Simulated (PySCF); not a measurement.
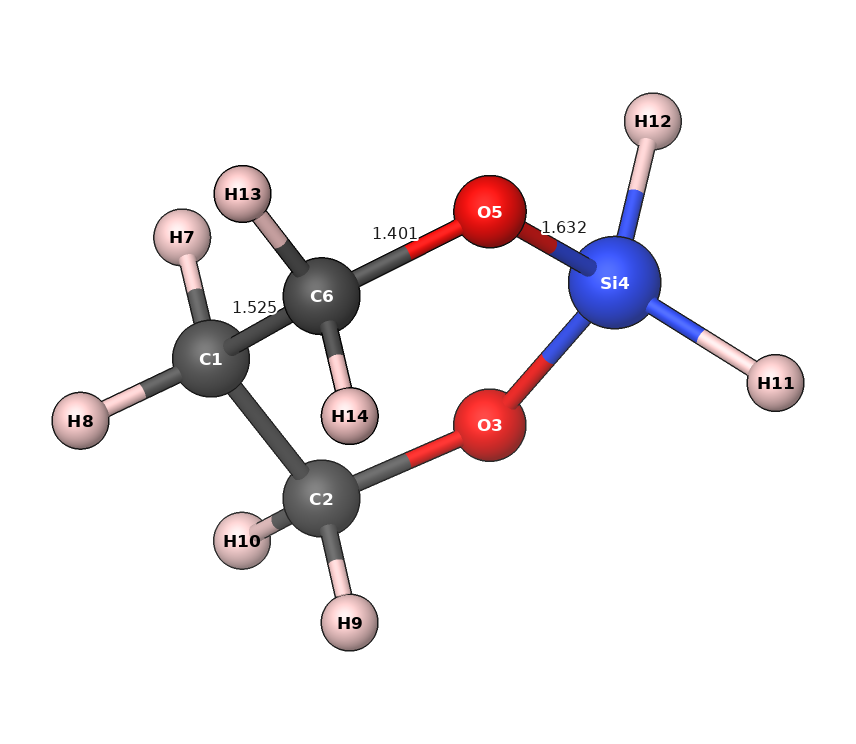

The numbers beside the sticks are distances in Å. Sticks don't show bond order. Computed geometry: GFN2-xTB optimisation. No frequency run is at hand to confirm it as a minimum.

Question: Assign a bond order to each marked bond.

Answer: C1–C6 single; Si4–O5 single; O5–C6 single.

Question: Write the SMILES.

Answer: C1CO[SiH2]OC1

Time and hardware: the PBE0/pcSseg-1 NMR shielding run behind this (14 atoms in its input) took 14 s (wall time) on one thread (processor not recorded).
